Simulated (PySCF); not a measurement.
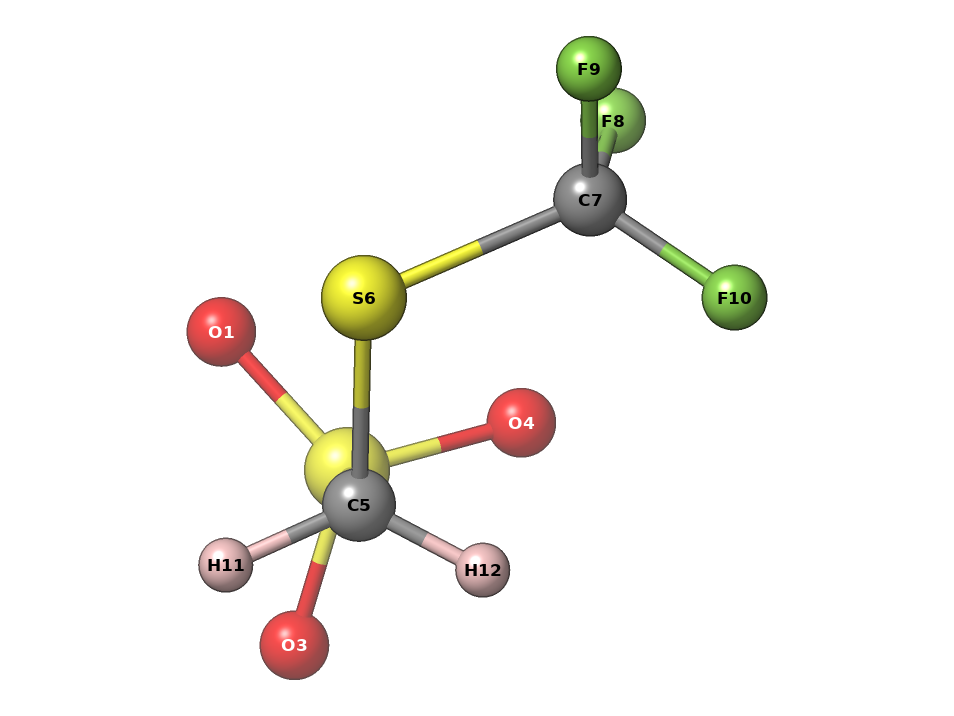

S2 lies behind C5. The molecule seen nearly along the C5–S2 bond, C5 in front. Atoms fade into the background with distance from the viewer. Charge −1, singlet. Geometry: a frame of a GFN2-xTB molecular-dynamics simulation, not a minimum.

> What is the torsion angle S6–C5–S2–O1? The sign is positive where the front bond must turn clockwise to cover the back bond.

−43°, synclinal (gauche).

Time and hardware: the PBE0/pcSseg-1 NMR shielding run behind this (12 atoms in its input) took 78 s of wall time on one thread (processor not recorded).
